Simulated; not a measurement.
**Geometry relaxation of C2H5OSi**

The run: geometry relaxation of C2H5OSi, multiplicity 2. Method and program: B3LYP/def2-SVP, UKS.

Figures and captions count atoms from 1; the log counts them from 0 in places.

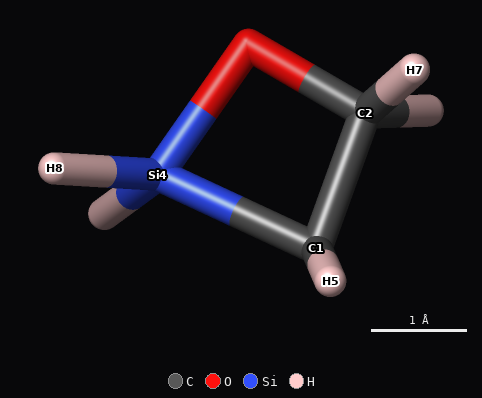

**Figure 1.** The starting structure (stick view, seen at a tilt; atoms are numbered from 1 in the order of the input).

## Key numbers

| quantity | value |
| --- | --- |
| outcome | converged |
| total energy | −443.684559 hartree |
| basis functions | 85 |
| largest force | 0.007 eV/Å |
| ⟨S²⟩ | 0.754 |
| SCF solution under orbital rotations | stable |
| dipole moment | 1.68 D |
| hardware | 1 thread of Arm Neoverse V2, 24 GiB of memory available, shared host |
| wall time | 34 s |
| peak memory | 0.18 GiB |

## Input file
```yaml
crystal:
  periodic: [false, false, false]
  atoms:
    - {symbol: C, position_ang: [-0.876100, -0.083100, 0.166900]}
    - {symbol: C, position_ang: [0.290700, -1.089800, 0.153300]}
    - {symbol: O, position_ang: [1.429900, -0.216400, -0.011900]}
    - {symbol: Si, position_ang: [0.510300, 1.162100, -0.206800]}
    - {symbol: H, position_ang: [-1.390500, -0.023800, 1.127800]}
    - {symbol: H, position_ang: [0.197300, -1.773400, -0.695500]}
    - {symbol: H, position_ang: [0.400800, -1.665100, 1.076000]}
    - {symbol: H, position_ang: [0.820800, 2.228700, 0.780400]}
    - {symbol: H, position_ang: [0.520200, 1.737300, -1.576300]}
basis:
  gaussian:
    orbitals: def2-SVP
magnetization:
  spin_polarized: true
  initial_magnetization: 1
hamiltonian:
  xc: {name: B3LYP}
relax: {}
```

Launched with:
```bash
dft run molecule.yaml --threads 1 --pin off --max-ram 3480MiB --events-out events.jsonl --progress --plain --runs-dir runs
```

## The program's output
```
The last accepted step is kept in runs//last_step.txt (removed where the run ends without a failure and the disk answers)
Functional definition: B3LYP
  name "B3LYP"
  parameter a0 = 0.2
  parameter ax = 0.72
  parameter ac = 0.81
  exchange = (1 - a0 - ax)*slater_x + ax*b88_x + a0*exact_x
  correlation = (1 - ac)*vwn_rpa_c + ac*lyp_c
917 factors; integrals over basis functions are off by at most 3.5e-4 eV
mean field evaluation 1: about -12067.5550 eV, gradient 3.4e1 eV
mean field evaluation 2: about -12060.4688 eV, gradient 5.4e1 eV
mean field evaluation 4: about -12072.8212 eV, gradient 3.3e0 eV
mean field evaluation 8: about -12072.8844 eV, gradient 7.6e-2 eV
mean field evaluation 16: about -12072.8845 eV, gradient 1.3e-4 eV
mean field -12072.88447418 eV, -443.6703211311 hartree, gradient 4.1e-5 eV, S^2 0.753650; 0 other end points of the search recorded, 0 dependent functions left out
the calculation of the forces begins
reference -12072.88469915 eV, -443.6703293987 hartree; 20, 19 occupied and 65, 66 virtual orbitals, 917 factors
relax step   1: F+E_penalty+E_count = -12072.88447418 eV  Δ(F+E_penalty+E_count) = +0.000e0 eV  max|allowed force component| = 1.585e0 eV/Å  Δτ_max = 0.0000 Å  (29 SCF iters, accepted)
these checks for a lower state are left out or cut short: starts, cluster_reference, orbital_swaps, neighbouring_geometries, increment
917 factors; integrals over basis functions are off by at most 3.5e-4 eV
mean field -12073.06119352 eV, -443.6768154471 hartree, gradient 1.3e-5 eV, S^2 0.754008; 0 other end points of the search recorded, 0 dependent functions left out
the calculation of the forces begins
reference -12073.06142163 eV, -443.6768238298 hartree; 20, 19 occupied and 65, 66 virtual orbitals, 917 factors
relax step   2: F+E_penalty+E_count = -12073.06119352 eV  Δ(F+E_penalty+E_count) = -1.767e-1 eV  max|allowed force component| = 7.254e-1 eV/Å  Δτ_max = 0.1087 Å  (32 SCF iters, accepted)
these checks for a lower state are left out or cut short: starts, cluster_reference, orbital_swaps, neighbouring_geometries, increment
917 factors; integrals over basis functions are off by at most 3.7e-4 eV
mean field evaluation 32: about -12073.1462 eV, gradient 1.6e-5 eV
mean field -12073.14619529 eV, -443.6799392045 hartree, gradient 1.6e-5 eV, S^2 0.754190; 0 other end points of the search recorded, 0 dependent functions left out
the calculation of the forces begins
reference -12073.14642600 eV, -443.6799476828 hartree; 20, 19 occupied and 65, 66 virtual orbitals, 917 factors
relax step   3: F+E_penalty+E_count = -12073.14619529 eV  Δ(F+E_penalty+E_count) = -8.500e-2 eV  max|allowed force component| = 1.217e0 eV/Å  Δτ_max = 0.1997 Å  (31 SCF iters, accepted)
these checks for a lower state are left out or cut short: starts, cluster_reference, orbital_swaps, neighbouring_geometries, increment
917 factors; integrals over basis functions are off by at most 3.6e-4 eV
mean field -12073.21119609 eV, -443.6823279397 hartree, gradient 1.3e-5 eV, S^2 0.753899; 0 other end points of the search recorded, 0 dependent functions left out
the calculation of the forces begins
reference -12073.21142609 eV, -443.6823363922 hartree; 20, 19 occupied and 65, 66 virtual orbitals, 917 factors
relax step   4: F+E_penalty+E_count = -12073.21119609 eV  Δ(F+E_penalty+E_count) = -6.500e-2 eV  max|allowed force component| = 1.356e0 eV/Å  Δτ_max = 0.2000 Å  (31 SCF iters, accepted)
these checks for a lower state are left out or cut short: starts, cluster_reference, orbital_swaps, neighbouring_geometries, increment
917 factors; integrals over basis functions are off by at most 5.7e-4 eV
mean field -12073.26468014 eV, -443.6842934424 hartree, gradient 2.1e-5 eV, S^2 0.754027; 0 other end points of the search recorded, 0 dependent functions left out
the calculation of the forces begins
reference -12073.26491163 eV, -443.6843019495 hartree; 20, 19 occupied and 65, 66 virtual orbitals, 917 factors
relax step   5: F+E_penalty+E_count = -12073.26468014 eV  Δ(F+E_penalty+E_count) = -5.348e-2 eV  max|allowed force component| = 2.643e-1 eV/Å  Δτ_max = 0.1995 Å  (30 SCF iters, accepted)
these checks for a lower state are left out or cut short: starts, cluster_reference, orbital_swaps, neighbouring_geometries, increment
917 factors; integrals over basis functions are off by at most 5.2e-4 eV
mean field -12073.27121715 eV, -443.6845336733 hartree, gradient 5.5e-5 eV, S^2 0.753980; 0 other end points of the search recorded, 0 dependent functions left out
the calculation of the forces begins
reference -12073.27144844 eV, -443.6845421729 hartree; 20, 19 occupied and 65, 66 virtual orbitals, 917 factors
relax step   6: F+E_penalty+E_count = -12073.27121715 eV  Δ(F+E_penalty+E_count) = -6.537e-3 eV  max|allowed force component| = 8.253e-2 eV/Å  Δτ_max = 0.0442 Å  (28 SCF iters, accepted)
these checks for a lower state are left out or cut short: starts, cluster_reference, orbital_swaps, neighbouring_geometries, increment
917 factors; integrals over basis functions are off by at most 5.2e-4 eV
mean field -12073.27166719 eV, -443.6845502119 hartree, gradient 9.9e-6 eV, S^2 0.753987; 0 other end points of the search recorded, 0 dependent functions left out
the calculation of the forces begins
reference -12073.27189855 eV, -443.6845587141 hartree; 20, 19 occupied and 65, 66 virtual orbitals, 917 factors
relax step   7: F+E_penalty+E_count = -12073.27166719 eV  Δ(F+E_penalty+E_count) = -4.500e-4 eV  max|allowed force component| = 1.772e-2 eV/Å  Δτ_max = 0.0074 Å  (25 SCF iters, accepted)
these checks for a lower state are left out or cut short: starts, cluster_reference, orbital_swaps, neighbouring_geometries, increment
917 factors; integrals over basis functions are off by at most 5.2e-4 eV
mean field -12073.27168036 eV, -443.6845506958 hartree, gradient 3.0e-5 eV, S^2 0.753989; 0 other end points of the search recorded, 0 dependent functions left out
the calculation of the forces begins
reference -12073.27191169 eV, -443.6845591970 hartree; 20, 19 occupied and 65, 66 virtual orbitals, 917 factors
relax step   8: F+E_penalty+E_count = -12073.27168036 eV  Δ(F+E_penalty+E_count) = -1.317e-5 eV  max|allowed force component| = 5.795e-3 eV/Å  Δτ_max = 0.0013 Å  (22 SCF iters, accepted)
917 factors; integrals over basis functions are off by at most 5.2e-4 eV
mean field evaluation 64: about -12067.6716 eV, gradient 3.5e1 eV
```

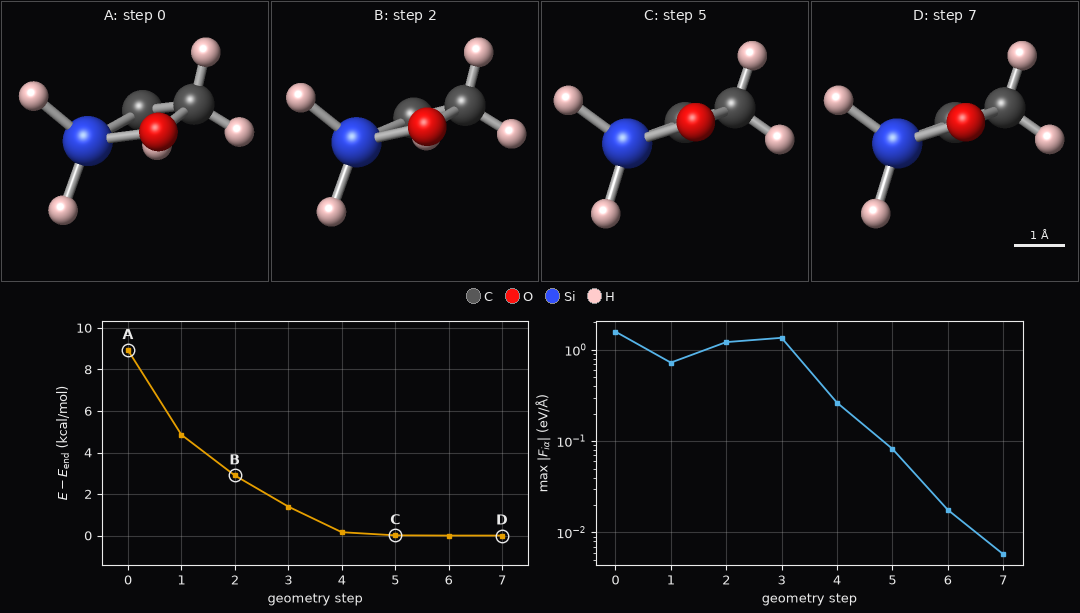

**Figure 2.** Frames of the relaxation (ball-and-stick view, seen at a tilt) above the curves, on which the letters mark them (the first geometry is step 0 here and step 1 in the log).

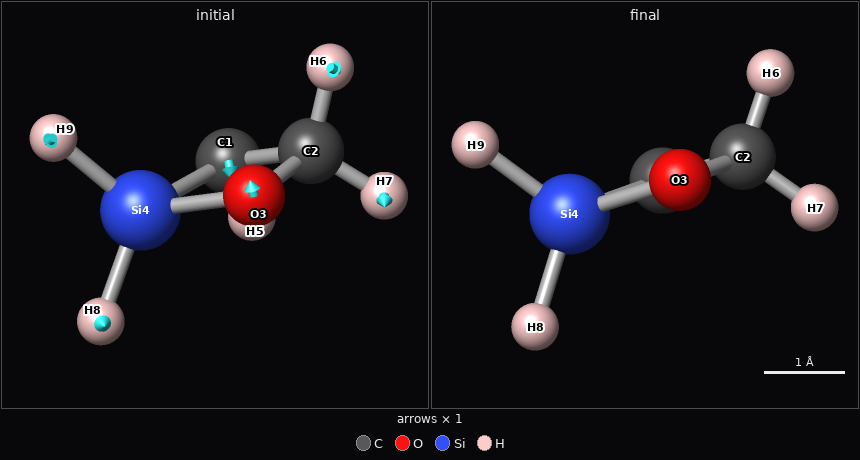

**Figure 3.** Before (left) and after (right) the relaxation, at one scale (ball-and-stick view, seen at a tilt). The teal arrows give the displacements, at true length. The energy falls by 8.93 kcal/mol in 7 geometry steps. Largest force component: 1.6 eV/Å at the start, 0.0058 eV/Å at the end. H5 moves most after the best rigid fit: 0.59 Å. By element the largest moves are H 0.59 Å, C 0.26 Å, O 0.22 Å, Si 0.05 Å. Among the contacts that change: C1–Si4 1.901 → 1.854 Å, O3–Si4 1.669 → 1.705 Å, C1–C2 1.541 → 1.508 Å, C2–H6 1.094 → 1.110 Å. Among the angles that change: Si4–C1–H5 118.8° → 146.5°, C2–C1–H5 113.6° → 127.1°, C2–C1–Si4 82.8° → 86.4°. (Atoms are counted from 1 in the order of the input.)

```
mean field -12073.27168036 eV, -443.6845506958 hartree, gradient 3.0e-5 eV, S^2 0.753989; 1 other end points of the search recorded, 0 dependent functions left out
the calculation of the forces begins
reference -12073.27191169 eV, -443.6845591970 hartree; 20, 19 occupied and 65, 66 virtual orbitals, 917 factors
Total energy: -12073.27191169 eV, -443.6845591970 hartree
Atom 0 at    -0.738942    -0.021593     0.382110 Å, force    -0.000477    -0.003146     0.000470 eV/Å
Atom 1 at     0.326401    -1.076786     0.219416 Å, force    -0.004289    -0.000338     0.001384 eV/Å
Atom 2 at     1.435204    -0.259468    -0.232420 Å, force     0.004119     0.005795    -0.002123 eV/Å
Atom 3 at     0.543766     1.192670    -0.180139 Å, force    -0.001675    -0.001599     0.000806 eV/Å
Atom 4 at    -1.768784    -0.170417     0.711477 Å, force     0.001804     0.001832    -0.000686 eV/Å
Atom 5 at     0.081331    -1.855519    -0.532902 Å, force    -0.001108    -0.001707    -0.001751 eV/Å
Atom 6 at     0.587126    -1.605821     1.159955 Å, force     0.000199    -0.001152     0.002383 eV/Å
Atom 7 at     1.060644     2.205379     0.787610 Å, force     0.000759     0.000281     0.000196 eV/Å
Atom 8 at     0.376654     1.868054    -1.501206 Å, force     0.000668     0.000035    -0.000680 eV/Å
Dipole moment:    -0.334937     0.005077     0.099296 e Å
```

## Trajectory as extended XYZ (Å, eV, eV/Å), 8 frames, from step=1 to step=8
```
9
Properties=species:S:1:pos:R:3:forces:R:3 step=1 energy=-12072.88447
C    -0.8761   -0.0831    0.1669    1.5854   0.4590   0.8419
C     0.2907   -1.0898    0.1533   -0.5518   0.1422  -0.2494
O     1.4299   -0.2164   -0.0119    0.4384  -0.5310  -0.0736
Si    0.5103    1.1621   -0.2068   -0.8866   0.5285  -0.4251
H    -1.3905   -0.0238    1.1278   -0.7987  -0.1121  -0.0926
H     0.1973   -1.7734   -0.6955    0.1735  -0.4113  -0.2686
H     0.4008   -1.6651    1.0760   -0.0430  -0.2946   0.2809
H     0.8208    2.2287    0.7804   -0.0385   0.1066   0.0663
H     0.5202    1.7373   -1.5763    0.1214   0.1127  -0.0797
9
Properties=species:S:1:pos:R:3:forces:R:3 step=2 energy=-12073.06119
C    -0.8326   -0.0594    0.2384    0.5186   0.0580   0.7254
C     0.2940   -1.1025    0.1570   -0.3414   0.4067   0.0213
O     1.4306   -0.2211   -0.0329    0.4038  -0.4401  -0.1733
Si    0.5157    1.1786   -0.2208   -0.5419   0.2207   0.0399
H    -1.4954   -0.0523    1.1300   -0.0563  -0.0592  -0.6320
H     0.1953   -1.7895   -0.7006    0.0094  -0.1239  -0.0649
H     0.4196   -1.6998    1.0739    0.0036  -0.1032   0.0892
H     0.8272    2.2572    0.7596    0.0172   0.0523   0.0079
H     0.5490    1.7654   -1.5907   -0.0131  -0.0114  -0.0135
9
Properties=species:S:1:pos:R:3:forces:R:3 step=3 energy=-12073.14619
C    -0.7788   -0.0394    0.2911   -0.8595  -0.1706   1.2170
C     0.3109   -1.1016    0.1801   -0.0399   0.3609  -0.2021
O     1.4512   -0.2420   -0.1312   -0.1106  -0.1237   0.0459
Si    0.5320    1.1949   -0.2034   -0.0421  -0.1957  -0.0277
H    -1.6593   -0.0940    1.0239    1.0870   0.0141  -1.1833
H     0.1550   -1.8237   -0.6534   -0.0220   0.0673   0.1569
H     0.4844   -1.6897    1.1055    0.0111   0.1074  -0.0491
H     0.8934    2.2709    0.7708    0.0337  -0.0623  -0.0136
H     0.5147    1.8011   -1.5694   -0.0576   0.0026   0.0560
9
Properties=species:S:1:pos:R:3:forces:R:3 step=4 energy=-12073.21120
C    -0.7568   -0.0076    0.3520    1.3560  -0.2367  -0.5345
C     0.3084   -1.0790    0.2038    0.1156   0.3174  -0.0854
O     1.4391   -0.2471   -0.1921    0.0549  -0.2448  -0.0051
Si    0.5462    1.1952   -0.1947   -0.2914  -0.4568   0.1893
H    -1.6835   -0.1574    0.8358   -1.3207  -0.0493   0.5340
H     0.0992   -1.8341   -0.5852   -0.0330   0.0446   0.0674
H     0.5405   -1.6346    1.1371   -0.0440   0.0511  -0.0271
H     0.9643    2.2161    0.7712    0.2194   0.3464   0.3133
H     0.4460    1.8249   -1.5140   -0.0567   0.2281  -0.4519
9
Properties=species:S:1:pos:R:3:forces:R:3 step=5 energy=-12073.26468
C    -0.7364   -0.0255    0.3971   -0.0621   0.2643  -0.0224
C     0.3284   -1.0685    0.2294    0.1095  -0.2387  -0.1543
O     1.4407   -0.2628   -0.2487   -0.2152   0.0589   0.1610
Si    0.5497    1.1908   -0.1750   -0.0570   0.0447  -0.0058
H    -1.7860   -0.1871    0.6673    0.1721   0.0262  -0.0074
H     0.0718   -1.8440   -0.5220    0.0067  -0.0633   0.0334
H     0.5937   -1.5951    1.1692    0.0571  -0.0229   0.0026
H     1.0902    2.2006    0.7914   -0.0439  -0.0610  -0.0689
H     0.3513    1.8682   -1.4948    0.0327  -0.0082   0.0618
9
Properties=species:S:1:pos:R:3:forces:R:3 step=6 energy=-12073.27122
C    -0.7350   -0.0228    0.3825   -0.0825   0.0200   0.0207
C     0.3277   -1.0780    0.2203   -0.0229   0.0022   0.0048
O     1.4331   -0.2591   -0.2338    0.0759  -0.0272  -0.0166
Si    0.5437    1.1941   -0.1798    0.0058   0.0170  -0.0046
H    -1.7668   -0.1720    0.7041   -0.0164   0.0003   0.0095
H     0.0775   -1.8583   -0.5295    0.0238   0.0110  -0.0019
H     0.5864   -1.6065    1.1625    0.0183   0.0104  -0.0163
H     1.0642    2.2069    0.7883   -0.0092  -0.0196  -0.0171
H     0.3726    1.8721   -1.5006    0.0074  -0.0141   0.0215
9
Properties=species:S:1:pos:R:3:forces:R:3 step=7 energy=-12073.27167
C    -0.7390   -0.0221    0.3822   -0.0010   0.0054  -0.0003
C     0.3264   -1.0771    0.2196    0.0080   0.0048  -0.0036
O     1.4353   -0.2589   -0.2329   -0.0074  -0.0177   0.0051
Si    0.5433    1.1924   -0.1799    0.0030   0.0115  -0.0031
H    -1.7692   -0.1695    0.7106   -0.0006  -0.0046   0.0014
H     0.0815   -1.8562   -0.5323   -0.0003   0.0003  -0.0047
H     0.5875   -1.6060    1.1600    0.0020   0.0011   0.0040
H     1.0611    2.2052    0.7871   -0.0013   0.0002   0.0039
H     0.3765    1.8687   -1.5005   -0.0024  -0.0010  -0.0027
9
Properties=species:S:1:pos:R:3:forces:R:3 step=8 energy=-12073.27168
C    -0.7389   -0.0216    0.3821   -0.0005  -0.0031   0.0005
C     0.3264   -1.0768    0.2194   -0.0043  -0.0003   0.0014
O     1.4352   -0.2595   -0.2324    0.0041   0.0058  -0.0021
Si    0.5438    1.1927   -0.1801   -0.0017  -0.0016   0.0008
H    -1.7688   -0.1704    0.7115    0.0018   0.0018  -0.0007
H     0.0813   -1.8555   -0.5329   -0.0011  -0.0017  -0.0018
H     0.5871   -1.6058    1.1600    0.0002  -0.0012   0.0024
H     1.0606    2.2054    0.7876    0.0008   0.0003   0.0002
H     0.3767    1.8681   -1.5012    0.0007   0.0000  -0.0007
```

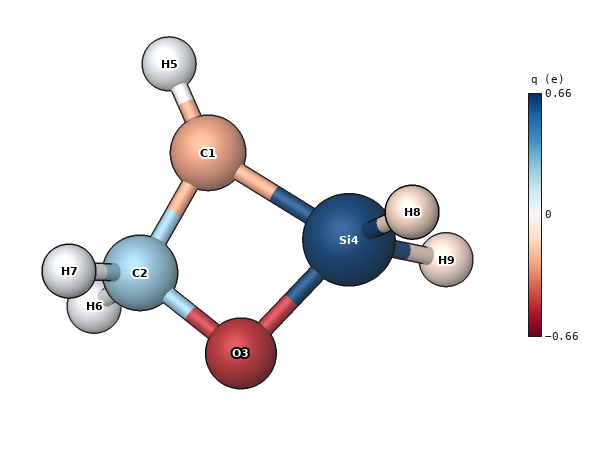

**Figure 4.** Mulliken charges, as the colour of each atom (ball-and-stick view, seen at a tilt; atoms are numbered from 1 in the order of the input). By element: C −0.27 to +0.27, O −0.49, Si +0.62 and H −0.11 to +0.03 e.
